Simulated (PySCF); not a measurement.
CBrF$_{3}$, SMILES `FC(F)(F)Br`.

Computed with PySCF, PBE/def2-SVPD, geometry: GFN2-xTB. No frequency check shows the geometry to be a minimum. GFN2-xTB bond lengths at metals and heavier atoms can be off by up to 0.1 Å and shapes distorted, which carries into these values.

Cartesian coordinates (Å):

```
F1      -1.2712   -1.2113   -0.2587
C2      -0.8186   -0.0000    0.0000
F3      -1.2712    0.3816    1.1783
F4      -1.2712    0.8297   -0.9197
Br5      1.1210    0.0000    0.0000
```

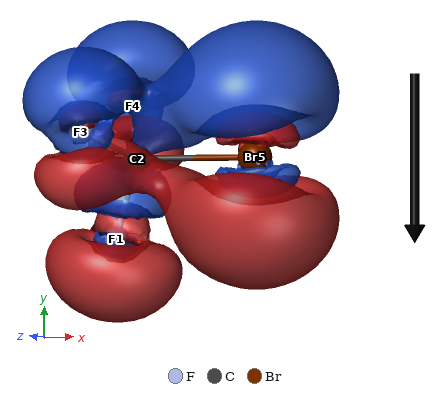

Change of the electron density in a uniform field of 0.51 V/Å along −y (arrow), surfaces at ±0.002 e/Å³ (blue: gain, red: loss).

The field was applied in both directions; the picture shows the one opposite to the script's first.

How large is the response?

The induced dipole is 0.92 D (along the field); α along this axis, from the fields in both directions, is 36 bohr³ (5.4 Å³).

Time and hardware: the PySCF run behind this (5 atoms in its input) took 49 s on one thread of Arm Neoverse N1. The host was shared with other jobs.
